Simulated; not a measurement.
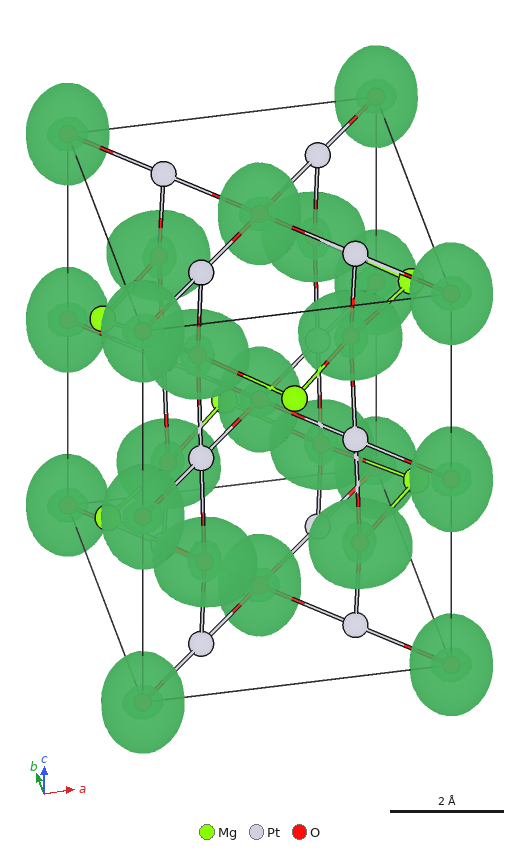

Figure 1: MgPt$_{2}$O$_{3}$. Isosurface of the ELF at 0.65 (green), seen at an oblique angle. Only the valence region is drawn (cores and ρ < 0.01 e/Å³ removed). Sticks mark near contacts.

Space group Cmcm (the run itself found P1); a cell that goes back to a database of computed crystals (as listed there, or changed since), not necessarily the ambient phase; started from the CeAl2Cu3-65 prototype, which need not be the ambient phase; changed on purpose from its base cell (shaken).

Method: DFT, PBEsol, plane waves, PAW.

Input file:

```
crystal:
  lattice:
    - [2.6811990179, -3.9224020028, -0.0380139169]
    - [2.524393238, 3.8165635861, 0.0405686805]
    - [0.0036158995, 0.0750711866, 7.3317789643]
  atoms:
    - { symbol: Mg, position: [0.5067556107, 0.5256765011, 0.0398908304] }
    - { symbol: Pt, position: [0.0293451748, 0.4810890271, 0.2667369875] }
    - { symbol: Pt, position: [0.5177587082, 0.0333372417, 0.253035232] }
    - { symbol: O, position: [0.2318696868, 0.7369213268, -0.0008016296] }
    - { symbol: O, position: [0.7291680448, 0.217276194, -0.0099912825] }
    - { symbol: O, position: [-0.0043427301, 0.0623859109, 0.2708609072] }
    - { symbol: Mg, position: [0.5131704328, 0.4709107146, 0.446689986] }
    - { symbol: Pt, position: [-0.0423129356, 0.4511570648, 0.7265541349] }
    - { symbol: Pt, position: [0.4907730767, 0.0614659663, 0.7725987277] }
    - { symbol: O, position: [0.2859420519, 0.8199302978, 0.4972742571] }
    - { symbol: O, position: [0.7361562234, 0.2650732768, 0.5134595621] }
    - { symbol: O, position: [-0.0013189715, -0.0651293054, 0.743404244] }
kpoints:
  mp_grid: { grid: [4, 4, 2] }
hamiltonian:
  xc: pbesol
scf:
  occupations: { method: fermi_dirac, width: 0.05 }
relax:
  f_tol: 0.01
  cell: {}
  max_steps: 120
output:
  write_density: true
  write_potential: true
  elf: true
  volumetric_format: npy
```

Below, planes, directions and counts refer to the conventional cell (a = 5.60 Å, b = 6.33 Å, c = 7.98 Å, α = 90.00°, β = 90.00°, γ = 90.00°).

The fields are those of the relaxed geometry.

What do the ELF domains correspond to?

Answer. At this value the surface marks out twelve regions wrapped around O (the valence shell of each), counted in one cell of 24 atoms. Regions shared between cells count once. Profiles from the grid: Pt–O (2.02 Å): the ELF peaks at about 0.75 in the valence shell of O, 0.6 Å from its nucleus, and is about 0.20 at the midpoint. Mg–O (2.03 Å): the ELF peaks at about 0.85 in the valence shell of O, 0.7 Å from its nucleus, and is about 0.35 at the midpoint; a closed-shell, largely ionic contact.

The PBEsol relaxation behind this (12 atoms in its input) took 5.3 min of wall time on one NVIDIA H100 GPU, with 2 threads of AMD EPYC 7R13 (Zen 3). The host was shared, and the program was a development build.
